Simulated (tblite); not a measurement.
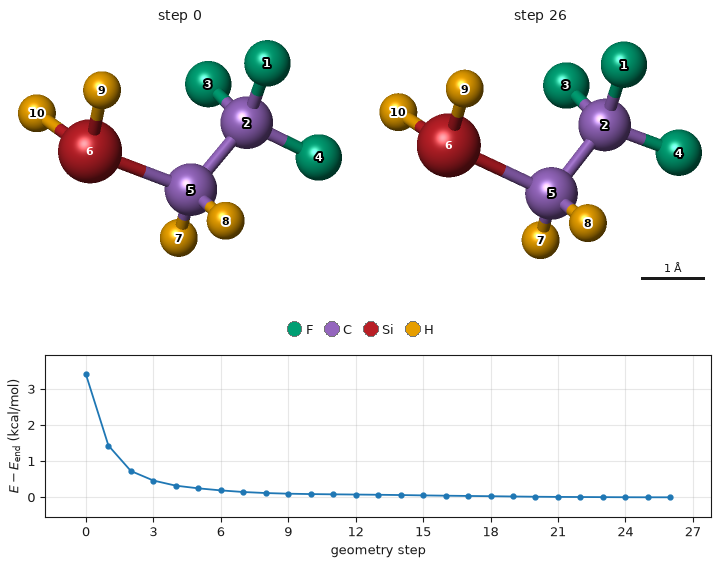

First and last geometry of a relaxation of C2H4F3Si (multiplicity 2), with the history of the run. Style: ball-and-stick. Shown at a tilt.

These are results of tblite, GFN2-xTB geometry optimisation, gas phase, not measurements. 

**Read the history and describe the run.**

It converged. The largest move after the best rigid fit is that of Si6, 0.098 Å. Largest moves by element: Si 0.098 Å, F 0.078 Å, C 0.064 Å, H 0.052 Å. Near-neighbour distances that change, for instance: C5–Si6 1.841 → 1.914 Å, Si6–H10 1.490 → 1.454 Å, Si6–H9 1.481 → 1.454 Å, C2–F3 1.366 → 1.346 Å. Among the angles between lasting bonds that change: H9–Si6–H10 110.0° → 116.6°, C2–C5–Si6 115.0° → 108.9°, Si6–C5–H8 108.3° → 112.2°. After 26 geometry steps the energy has fallen by 3.40 kcal/mol.

Run time: the GFN2-xTB geometry optimisation behind this (10 atoms in its input) took 0.09 s (wall time) on one thread of Arm Neoverse V2, with a peak memory of 0.18 GiB. The host was shared with other jobs, which can slow a run.
